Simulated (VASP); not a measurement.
# Band structure of InSe bilayer

InSe bilayer, with a = 4.022 Å in the plane. These bands were calculated in VASP with the r²SCAN functional (a plane-wave cutoff of 350 eV and 9 × 9 × 1 k-points). Dots are the computed points. Zero is the top of the valence band.

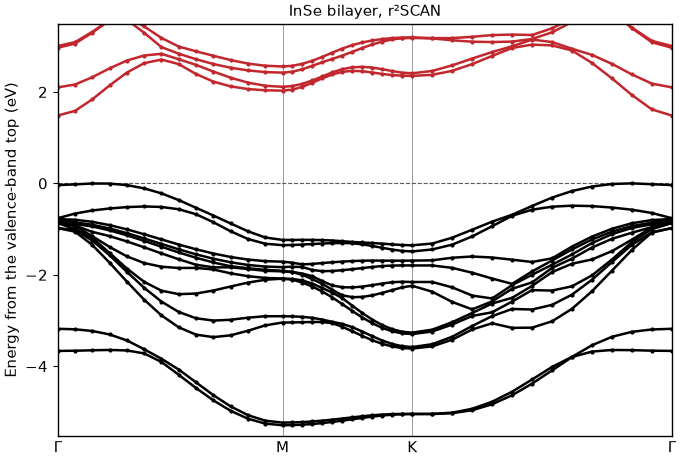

## Questions

1. Where on the path does the valence band peak?
2. Where is the bottom of the conduction band?
3. Is the gap on this path direct, and how large is it?

## Answers

1. Between Γ and K (about 15 % of the way from Γ). Another maximum, between Γ and M (about 15 % of the way from Γ), lies only 3 meV lower.
2. At Γ.
3. Indirect, 1.48 eV; the smallest vertical gap is 1.52 eV.

Spin–orbit coupling is left out.

Cost of the run (VASP, SCF and bands, r2SCAN+rVV10, InSe, 8 atoms, k-mesh 9×9×1, cutoff 350 eV): 1.8 min of wall time on 4 MPI ranks of Intel Xeon 6975P-C (Granite Rapids), shared host.
